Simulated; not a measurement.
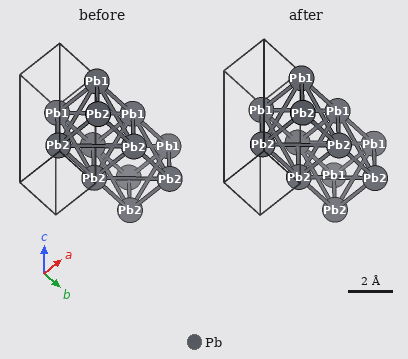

The structure of crystalline Pb (built on the hcp type) (coarse preliminary run) before (left) and after (right) a relaxation, at one scale.

A ball-and-stick model of the cell of the calculation, repeated 2 × 3 × 1 with one cell outlined, seen from a free direction.

Computed with an electronic-structure code, DFT PBE, scalar-relativistic, plane waves, PAW.

The input:
```yaml
crystal:
  lattice:
    - [3.4999338747, 0.0, 0.0]
    - [-1.7499669373, 3.031031647, 0.0]
    - [0.0, 0.0, 5.716558662]
  atoms:
    - { symbol: Pb, position: [0.3333333333, 0.6666666667, 0.75] }
    - { symbol: Pb, position: [0.6666666667, 0.3333333333, 0.25] }
basis:
  ecutwfc: 420
  ecutrho_ratio: 4
kpoints:
  mp_grid: { grid: [6, 6, 4] }
hamiltonian:
  xc: pbe
scf:
  occupations: { method: gaussian, width: 0.05 }
output:
  forces: true
  stress: true
  eigenvalues: true
relax:
  f_tol: 0.03
  max_steps: 60
  cell: { stress_tol: 0.3 }
```

> What changed between the two?

After 6 accepted moves (8 points after the start) the energy has fallen by 32.7 meV per cell of the calculation. All forces vanish by symmetry, so only the cell relaxes. The pressure goes from 2.69 to 0.19 GPa. The line search rejected the trial step at point 4 of the run. The SCF was repeated once at an unchanged geometry on a basis and grid sized afresh for the cell, which shifted the energy by 0.5 meV per cell of the calculation at most. No atom moves by more than 0.005 Å relative to the cell. Cell: a = b 3.500 → 3.531 Å (+0.9 %), c 5.717 → 5.924 Å (+3.6 %). Volume +5.5 %. Near-neighbour distances that change, for instance: Pb1–Pb2 3.500 → 3.596 Å, Pb1–Pb1 3.500 → 3.531 Å. The space group stays P6_3/mmc (No. 194). The run took of the order of 21 core-seconds on a shared host.
